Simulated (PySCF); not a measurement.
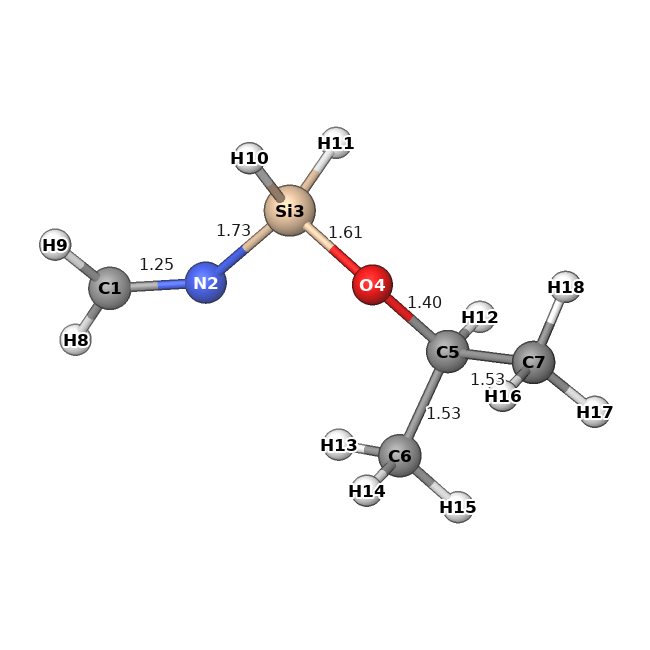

Bond lengths are marked in Å; every bond is drawn as one stick. Computed geometry: GFN2-xTB optimisation. No frequency run is at hand to confirm it as a minimum.

### Assign a bond order to each marked bond.

C1–N2 double; N2–Si3 single; Si3–O4 single; O4–C5 single; C5–C6 single; C5–C7 single.

### Write the SMILES.

C=N[SiH2]OC(C)C

Timing: the TDDFT PBE0/def2-SVPD run behind this (18 atoms in its input) took 99 s (wall time) on one thread of Arm Neoverse N1, with a peak memory of 0.88 GiB. The host was shared with other jobs, which can slow a run.
